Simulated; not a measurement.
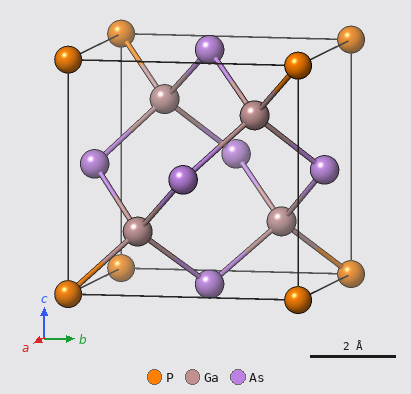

Ball-and-stick drawing of the structure, looking slightly off an axis. One conventional unit cell is framed, with atoms on its boundary repeated.

Ga4As3P, space group P-43m (No. 215), a = 5.61 Å, b = 5.61 Å, c = 5.61 Å, α = 90.00°, β = 90.00°, γ = 90.00°.

Calculation details: difference of finished runs, DFT, PBE0, plane waves, PAW; E_cut = 420 eV.

Question: Classify it as metallic or gapped, with the value.

Answer: A semiconductor at this level, with a gap of 2.26 eV.

Provenance: a structure type filled with these elements by a generator (whether the compound takes this form wasn't checked). Earlier steps of the study, as a rule a relaxation of our own, may have changed the cell and positions, so they can lie some per cent off the listed ones. It went into a calculation with the program.
